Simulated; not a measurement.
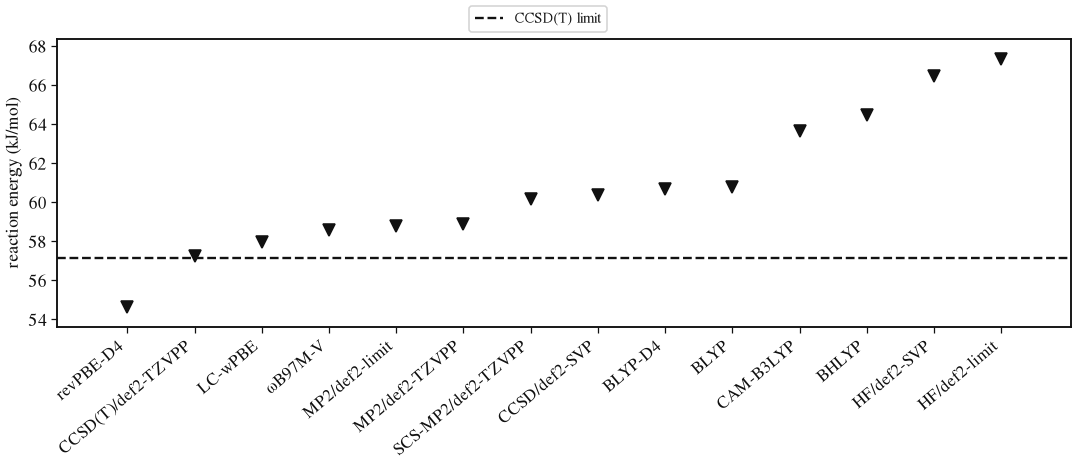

Electronic reaction energy of SiNH₃BrCl (N[SiH](Cl)Br) + CH₄ (C) → CH₄BrClSi (C[SiH](Cl)Br) + NH₃ (N) (SMILES in brackets) at several levels (functionals in def2-TZVPP unless a basis is named), isolated molecules at PBE0-D4 triple-zeta geometries, minima by their frequencies, no zero-point or thermal terms. The line is frozen-core CCSD(T) at the basis limit (MP2 extrapolated from triple and quadruple zeta, plus CCSD(T) less MP2 in a smaller set). No dispersion term is added to LC-wPBE, BLYP, CAM-B3LYP and BHLYP. The distance of CCSD(T)/def2-TZVPP, MP2/def2-TZVPP, SCS-MP2/def2-TZVPP, CCSD/def2-SVP and HF/def2-SVP to the limit includes basis error.

Q: What do zero-point energy and temperature add?

A: Zero-point change 1.0 kJ/mol; at 298.15 K and 1 bar the CCSD(T) limit plus thermal terms gives an enthalpy of reaction of 58.1 and a free energy of 56.1 kJ/mol (harmonic PBE0-D4 modes, ideal gas).

Q: What range do the values span, the line included?

A: From 54.6 kJ/mol (revPBE-D4) to 67.3 kJ/mol (HF/def2-limit).

Note: no scalar relativity up to krypton; outer-core shells are correlated without core-valence functions, which makes the correlated values less sure.
